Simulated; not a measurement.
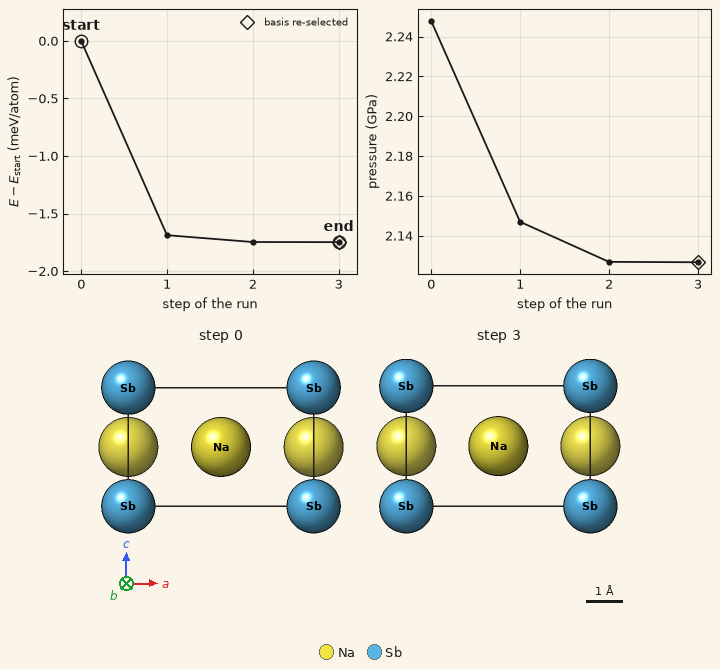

First and last geometry of a relaxation of crystalline Na2Sb (a generated structure, set up in P4/mmm), with the history of the run. The picture is a spheres-only view of the cell of the calculation, seen along the b axis.

Level of theory: DFT PBE, scalar-relativistic, plane waves, PAW; settings changed.

Input file:
```yaml
crystal:
  lattice:
    - [5.2400461677, 0.0, 0.0]
    - [0.0, 5.2400461677, 0.0]
    - [0.0, 0.0, 3.3549754731]
  atoms:
    - { symbol: Na, position: [0.5, 0.0, 0.5] }
    - { symbol: Na, position: [0.0, 0.5, 0.5] }
    - { symbol: Sb, position: [0.0, 0.0, 0.0] }
basis:
  ecutwfc: "33.1 Ry"
kpoints:
  mp_grid: { grid: [10, 10, 14], shift: [0.5, 0.5, 0.5] }
hamiltonian:
  xc: pbe
scf:
  occupations: { method: gaussian, width: 0.1 }
output:
  forces: true
  eigenvalues: true
  stress: true
relax:
  adjacent_minimum: "off"
  f_tol: 0.01
  max_steps: 30
  cell: { stress_tol: 0.1, fix: [volume] }
```

Run as
```bash
dft run input.yaml --threads 1 --pin off --max-ram 3072MiB --backend cpu --events-out ev --progress --plain --runs-dir out
```

Q: Did the run converge, and what did it change?

A: It converged. Over 2 accepted moves (3 points after the start) the energy falls by 1.7 meV per atom. All forces vanish by symmetry, so only the cell relaxes. The pressure goes from 2.25 to 2.13 GPa. At 1 point the geometry stayed and the basis and grid were re-selected for the new cell (energy shift of less than 0.05 meV per atom at most each time). No atom moves by more than 0.005 Å relative to the cell. The drawn cell changes at constant volume: a = b 5.240 → 5.202 Å (−0.7 %), c 3.355 → 3.404 Å (+1.5 %). The space group stays P4/mmm (No. 123). The run took 45 s on 1 thread of Arm Neoverse V2 (shared host), peak memory 0.47 GiB.
